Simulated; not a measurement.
System: C₃H₃Li.

The calculation's input:

```
crystal:
  periodic: [false, false, false]
  atoms:
    - symbol: C
      position_ang: [0.917935, 0.733255, -2.289239]
    - symbol: C
      position_ang: [0.630680, 0.123583, -1.211489]
    - symbol: C
      position_ang: [-0.119872, -0.564765, -0.314922]
    - symbol: Li
      position_ang: [-0.974991, 0.080677, -2.327337]
    - symbol: H
      position_ang: [1.824269, 1.212192, -2.624077]
    - symbol: H
      position_ang: [0.011779, -1.637634, -0.206039]
    - symbol: H
      position_ang: [-0.549692, -0.052222, 0.541110]
basis:
  gaussian:
    orbitals: def2-TZVPD
hamiltonian:
  xc: pbe0
output: {forces: true, orbitals: {seedname: orbitals}}
```

Launched as:

```sh
dft run input.yaml --threads 2 --pin off --max-ram 4350MiB --events-out events.jsonl --progress --plain --runs-dir runs
```

Geometry: B3LYP-D3(BJ)/6-311G**.

Method: isolated molecule in a Gaussian basis; Kohn-Sham density functional theory, functional PBE0.

### Predict the electron density and electron localisation function between the atoms.

C–C (1.27 Å): the density is about 2.5 e/Å³ at the midpoint; the ELF peaks at about 0.85 between the atoms: a multiple bond.
C–Li (1.96 Å): ρ is about 0.36 e/Å³ halfway; the ELF peaks at about 0.55 in the valence shell of C, 0.7 Å from its nucleus, and is about 0.35 at the midpoint.
C–H (1.08 Å): ρ is about 2 e/Å³ halfway; the ELF climbs to about 1 towards the hydrogen, as it does in any bond to H (an ordinary covalent bond to hydrogen).
C–C (1.36 Å): ρ at the midpoint is about 2.2 e/Å³; the ELF peaks at about 0.90 between the atoms: localised, covalent bonding.

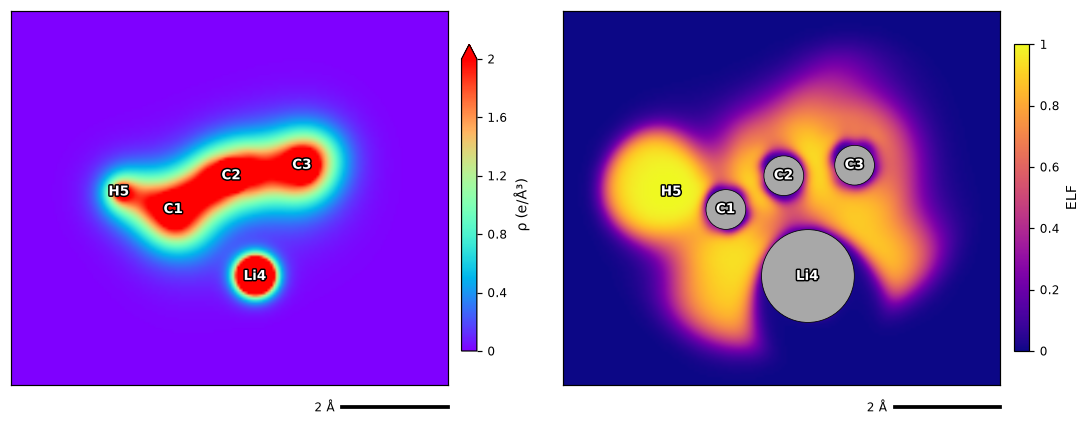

Computed electron density and electron localisation function on the plane of atoms C2, C3 and Li4, in this order. Grey discs cover the atomic cores in the ELF map. 

Cost: the run behind this (7 atoms in its input) took 2.4 s of wall time on 2 threads of Arm Neoverse V1. The host was shared with other jobs. The program was a development build.
